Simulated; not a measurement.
A series of calculations on C2H4FN

## 1. Relaxation

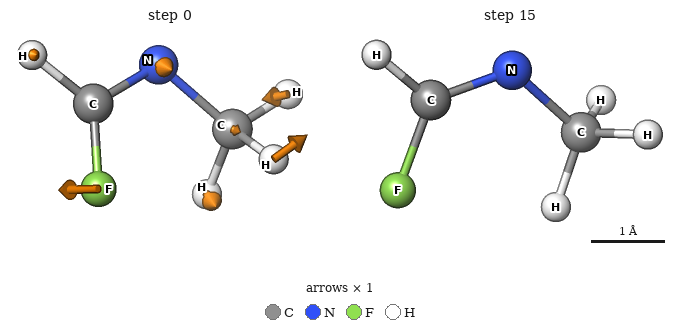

The structure of C2H4FN before (left) and after (right) a relaxation, at one scale. The orange arrows give the displacements, at their true length.

Style: ball-and-stick. Shown at a tilt.

The run was meant to prepare an end point of a later path (torsion) calculation, from a guessed geometry; whether the relaxed structure still is that end point isn't judged here.

Method: RKS PBE0-D4/def2-SVP. (no spin polarisation; force threshold 0.015 eV/Å; at most 40 steps)

### Describe what moved and what it gained.

The atom that moves furthest after the best rigid fit is the F atom (0.81 Å). Largest moves by element: F 0.81 Å, H 0.62 Å, N 0.43 Å, C 0.14 Å. Near-neighbour distances that change, for instance: C–F 1.232 → 1.342 Å, C–N 1.295 → 1.245 Å, C–N 1.394 → 1.439 Å, C–H 1.141 → 1.102 Å. Among the angles between lasting bonds that change: F–C–H 122.2° → 111.1°, C–N–C 112.8° → 121.7°, N–C–H 116.2° → 123.8°. Among other motions, groups turn about C–N by about 60°. The energy falls by 55.4 kJ/mol in 12 accepted moves (15 points after the start). The largest force component goes from 7.3 to 0.014 eV/Å. The line search rejected the trial steps at points 3, 10, 13 of the run, counted from 0. The forces were under the threshold at step 12 (counted from 0), but the run went on from there.

## 2. Relaxation

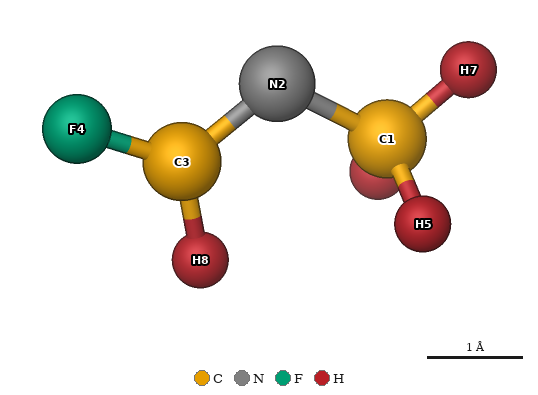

This is the input geometry for a relaxation of C₂H₄FN. The picture is a ball-and-stick view, seen at a tilt.

The run was meant to prepare an end point of a later path (torsion) calculation, from a guessed geometry; whether the relaxed structure still is that end point isn't judged here.

These are results of RKS PBE0-D4/def2-SVP, not measurements.

The input:
```yaml
crystal:
  periodic: [false, false, false]
  atoms:
    - { symbol: C, position_ang: [0.03, 0.8977, -0.3263] }
    - { symbol: "N", position_ang: [0.8172, -0.0984, 0.2503] }
    - { symbol: C, position_ang: [0.1647, -1.1979, 0.4552] }
    - { symbol: F, position_ang: [0.70339, -2.18595, 0.95768] }
    - { symbol: H, position_ang: [-0.4062, 0.6282, -1.3322] }
    - { symbol: H, position_ang: [-0.8501, 1.224, 0.3223] }
    - { symbol: H, position_ang: [0.6101, 1.8461, -0.4871] }
    - { symbol: H, position_ang: [-0.92394, -1.19137, 0.16324] }
basis:
  gaussian: { orbitals: def2-SVP }
hamiltonian:
  xc: pbe0
  dispersion: d4
relax:
  f_tol: 0.015
  max_steps: 40
```

Launched with:
```bash
dft run input.yaml --threads 1 --pin off --max-ram 2048MiB --backend cpu --events-out ev --progress --plain --runs-dir out
```

**Predict the outcome.**

The atom that moves furthest after the best rigid fit is H8 (0.79 Å). By element the largest moves are H 0.79 Å, N 0.45 Å, F 0.15 Å, C 0.15 Å. Among the contacts that change: C3–F4 1.232 → 1.323 Å, N2–C3 1.295 → 1.244 Å, C1–N2 1.394 → 1.434 Å, C1–H6 1.141 → 1.108 Å. Among the angles between lasting bonds that change: N2–C3–H8 116.2° → 127.6°, F4–C3–H8 122.2° → 111.2°, C1–N2–C3 112.8° → 118.9°. Among other motions, groups turn about C1–N2 by about 60°. Over 20 accepted moves (21 points after the start) the energy falls by 13.4 kcal/mol. Largest force component: 6.6 eV/Å at the start, 0.0033 eV/Å at the end. The line search rejected the trial step at point 3 of the run, counted from 0. The forces were under the threshold at step 7 (counted from 0), but the run went on from there. The run took 72 s on 1 thread of Intel(R) Xeon(R) Processor @ 2.70GHz (shared host), peak memory 0.15 GiB.

History of the run:

```
step  E − E(0), kcal/mol  largest force component, eV/Å      note
   0                0.00                         6.6371          
   1               -8.17                         3.0211          
   2               -8.89                         1.4439          
   3               -7.46                         2.4449  rejected
   4              -11.09                         0.3630          
   5              -11.32                         0.0942          
   6              -11.32                         0.0606          
   7              -11.32                         0.0076          
   8              -11.33                         0.0077          
   9              -11.33                         0.0090          
  10              -11.34                         0.0797          
  11              -11.38                         0.1939          
  12              -11.38                         0.5985          
  13              -12.81                         0.2482          
  14              -13.12                         0.8846          
  15              -13.12                         0.5402          
  16              -13.16                         0.4698          
  17              -13.23                         0.5602          
  18              -13.41                         0.2661          
  19              -13.44                         0.0301          
  20              -13.44                         0.0229          
  21              -13.44                         0.0033
```

The structure at the end:

```xyz
8

C    -0.0088    0.9287   -0.4648
N     0.7038   -0.2762   -0.1517
C     0.1366   -1.1494    0.5295
F     0.7503   -2.2786    0.8455
H    -0.0659    1.0476   -1.5583
H    -1.0373    0.9756   -0.0556
H     0.5539    1.7967   -0.0864
H    -0.8875   -1.1220    0.9450
```

The end point in the same view:

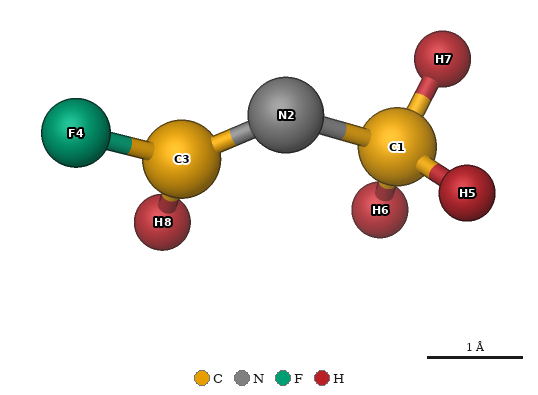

## 3. Path

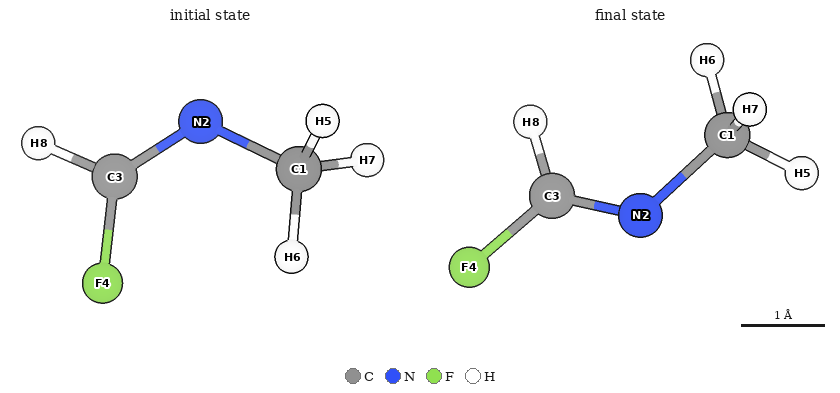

The two relaxed end points of a path for C2H4FN. The picture is a ball-and-stick view, seen from a free direction.

Computed with RKS PBE0-D4/def2-SVP.

The input:
```yaml
crystal:
  periodic: [false, false, false]
  atoms:
    - { symbol: C, position_ang: [-0.01089, 0.934022, -0.452174] }
    - { symbol: "N", position_ang: [0.731139, -0.256467, -0.133407] }
    - { symbol: C, position_ang: [0.216757, -1.198976, 0.496421] }
    - { symbol: F, position_ang: [-1.048213, -1.23121, 0.943468] }
    - { symbol: H, position_ang: [-0.008358, 1.072865, -1.545131] }
    - { symbol: H, position_ang: [-1.053759, 0.938084, -0.094867] }
    - { symbol: H, position_ang: [0.514344, 1.805016, -0.028742] }
    - { symbol: H, position_ang: [0.751181, -2.120535, 0.758531] }
basis:
  gaussian: { orbitals: def2-SVP }
hamiltonian:
  xc: pbe0
  dispersion: d4
neb:
  order_check: false
  images: 7
  f_tol: 0.05
  max_iterations: 60
  initial_path: idpp
  final_atoms:
    - { symbol: C, position_ang: [0.01665455, 0.93627099, -0.46262158] }
    - { symbol: "N", position_ang: [0.70491548, -0.2739783, -0.11767302] }
    - { symbol: C, position_ang: [0.09318397, -1.15286035, 0.51606731] }
    - { symbol: F, position_ang: [0.68278849, -2.28719238, 0.85838986] }
    - { symbol: H, position_ang: [0.03010624, 1.06719761, -1.55618296] }
    - { symbol: H, position_ang: [-1.03591427, 0.98177928, -0.1197331] }
    - { symbol: H, position_ang: [0.5558407, 1.79847561, -0.0394606] }
    - { symbol: H, position_ang: [-0.95537416, -1.12689347, 0.86531311] }
```

Run as
```bash
dft run input.yaml --threads 1 --pin off --max-ram 2048MiB --backend cpu --events-out ev --progress --plain --runs-dir out
```

### Predict the minimum-energy path and its barrier.

The energy climbs by 71.6 kJ/mol to image 4 and then falls by 67.1 kJ/mol, so the end point sits at +4.5 kJ/mol. The motion is an in-plane inversion: the angle C1–N2–C3 opens from 122° to 178° on the way and closes on the other side (119° at the end). No bond forms or breaks between the ends. Bond angles that change up to the highest image, for instance: C1–N2–C3 121.7° → 178.0°, N2–C1–H6 114.8° → 108.8°. The band converged in 14 iterations. The largest component of the band force went from 2.8 to 0.036 eV/Å. The climbing image converged on the top of the path. Its vibrational analysis gives one imaginary mode (313i cm⁻¹), as a transition state must have.

Energies of the converged images:

| image | path (Å) | E (kJ/mol) |
| --- | --- | --- |
| 0 | 0.00 | 0.0 |
| 1 | 0.81 | 2.3 |
| 2 | 1.61 | 3.0 |
| 3 | 2.42 | 21.9 |
| 4 | 3.23 | 71.6 |
| 5 | 4.02 | 26.2 |
| 6 | 4.82 | 13.0 |
| 7 | 5.62 | 10.9 |
| 8 | 6.42 | 4.5 |

The geometry at the top of the path:

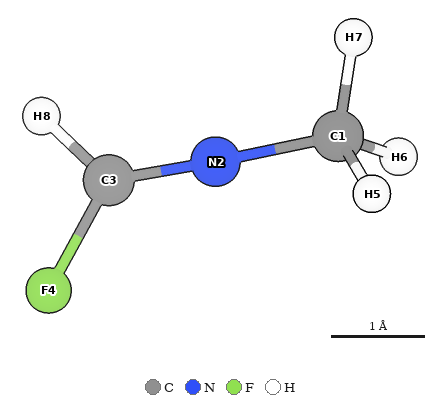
